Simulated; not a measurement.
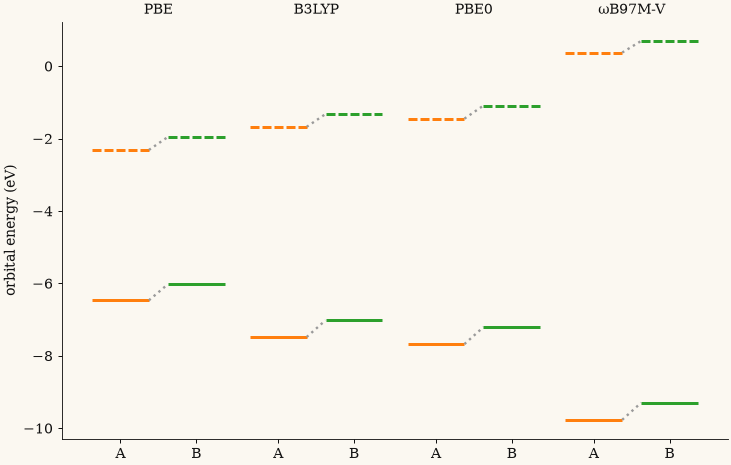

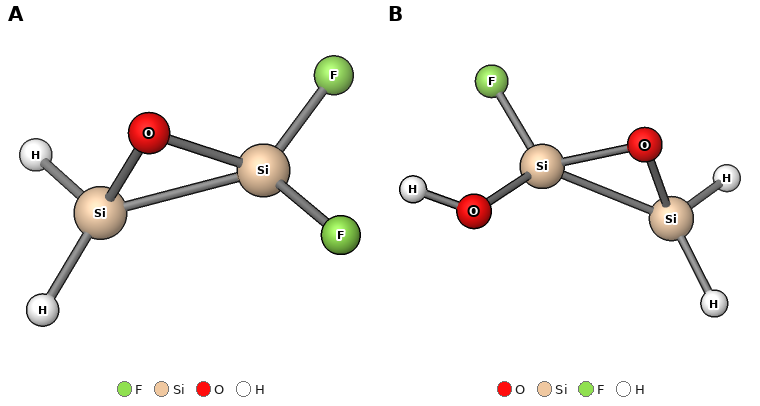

One change: A, Si₂H₂OF₂ (SMILES F[Si]1(F)O[SiH2]1), becomes B, Si₂H₃O₂F (SMILES O[Si@@]1(F)O[SiH2]1). F on Si is replaced by OH. HOMO (solid) and LUMO (dashed) computed in def2-TZVPP at PBE0-D4/def2-TZVP geometries, both minima by their frequencies, gas phase. Empty levels above zero depend strongly on the basis.

**What does the change do to HOMO and LUMO?**

PBE: the HOMO rises by 0.44 eV, the LUMO rises by 0.36 eV, and the separation goes from 4.15 to 4.07 eV. B3LYP: the HOMO rises by 0.47 eV, the LUMO rises by 0.36 eV, and the separation goes from 5.81 to 5.70 eV. PBE0: the HOMO rises by 0.47 eV, the LUMO rises by 0.36 eV, and the separation goes from 6.23 to 6.12 eV. ωB97M-V: the HOMO rises by 0.47 eV, the LUMO rises by 0.32 eV, and the separation goes from 10.15 to 9.99 eV.

**Do the functionals agree on the effect?**

They agree on the direction for both levels; the HOMO shift lies between 0.44 and 0.47 eV and the LUMO shift between 0.32 and 0.36 eV, while the separations themselves differ by up to 6.0 eV between functionals.
